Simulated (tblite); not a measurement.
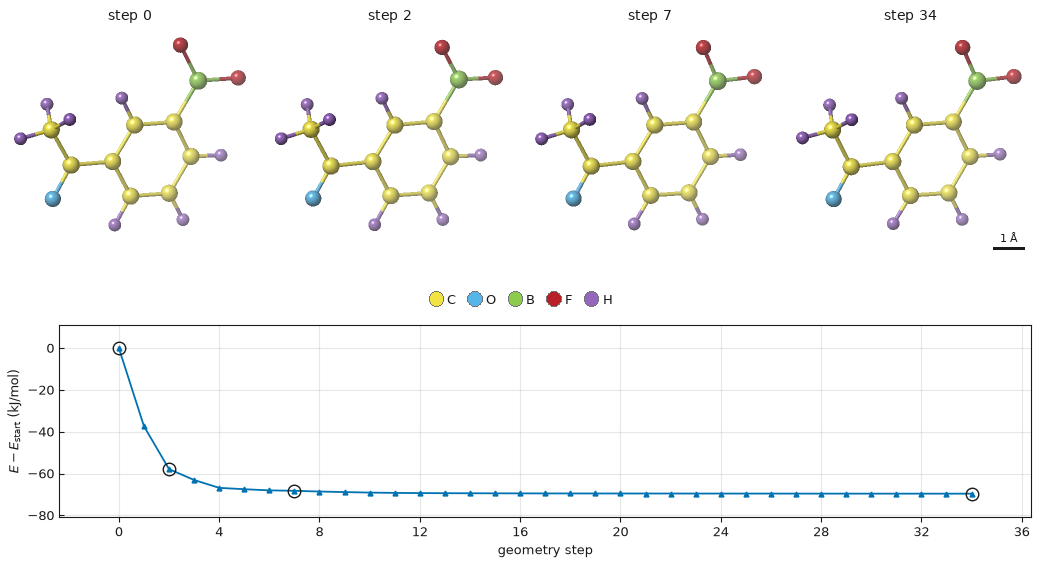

Frames of a relaxation of C$_{8}$H$_{7}$BF$_{2}$O, marked on the history of the run. The picture is a ball-and-stick view, seen at a tilt.

Theory: GFN2-xTB geometry optimisation, gas phase (tblite). 

Describe the path.

Answer. After 34 geometry steps the energy has fallen by 69.6 kJ/mol. The atom that moves furthest after the best rigid fit is an F atom (0.16 Å). By element the largest moves are F 0.16 Å, H 0.09 Å, C 0.05 Å, B 0.04 Å, O 0.03 Å. Among the contacts that change: B–F 1.451 → 1.321 Å, C–O 1.261 → 1.210 Å, C–H 1.115 → 1.087 Å, C–C 1.418 → 1.397 Å. Among the angles between lasting bonds that change: F–B–F 119.4° → 114.1°, C–C–C 121.5° → 117.1°, C–B–F 120.0° → 123.0°. Cost: 0.74 s on 1 thread of Intel(R) Xeon(R) Processor @ 2.50GHz (shared host). From step 0 to 2: an F atom moves most (0.11 Å), energy −57.9 kJ/mol. From step 2 to 7: the B atom moves most (0.07 Å), energy −10.4 kJ/mol. From step 7 to 34: an H atom moves most (0.07 Å), energy −1.37 kJ/mol.
